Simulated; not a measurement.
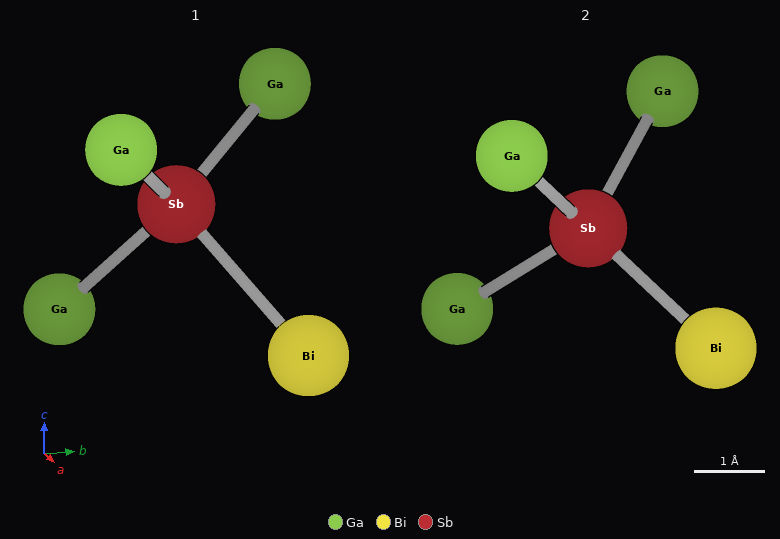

Two geometries of a defect cell of composition Ga₃₀Bi₂Sb₃₂, drawn at one scale. One is the start of a relaxation, the other its converged end. Style: ball-and-stick. Shown: the atoms within 4.2 Å of the atom that moves most (axes of the cell of the calculation (origin shifted)), slightly off an axis.

Theory: DFT, PBEsol, PAW, plane waves. (plane-wave cutoff 420 eV; k-point mesh 1 × 1 × 1; mesh shifted by (0.25, 0.25, 0.25); no spin polarisation; atoms relaxed in a fixed cell; force threshold 0.03 eV/Å; at most 80 steps)

Which geometry has the lower energy?

Answer. Structure 1 is the relaxed one. The energy falls by 4.010 eV per cell of the calculation in 7 geometry steps. Largest force component: 4.1 eV/Å at the start, 0.029 eV/Å at the end. The largest moves, 0.48 Å, are those of Sb atoms. By element the largest moves are Sb 0.48 Å, Bi 0.41 Å, Ga 0.24 Å. The cell stays as it was. Near-neighbour distances that change, for instance: Bi–Sb 2.594 → 2.939 Å, Ga–Sb 2.670 → 2.603 Å, Ga–Sb 2.615 → 2.603 Å. Among the angles between lasting bonds that change: Ga–Sb–Bi 110.4° → 95.2°, Ga–Sb–Ga 107.7° → 116.9°, Ga–Sb–Ga 109.1° → 116.9°.

Timing: the run behind this (64 atoms in its input, 3 SCF iterations) took 7.5 s of wall time on one NVIDIA GB200 GPU, with 8 threads of Arm Neoverse V2. Command: `dft run in.yaml --threads 8 --pin off --max-ram 118750MiB --runs-dir r --events-out ev --progress --plain --backend cuda --devices 0, --max-vram 170GiB`. The host was shared, and the program was a development build.
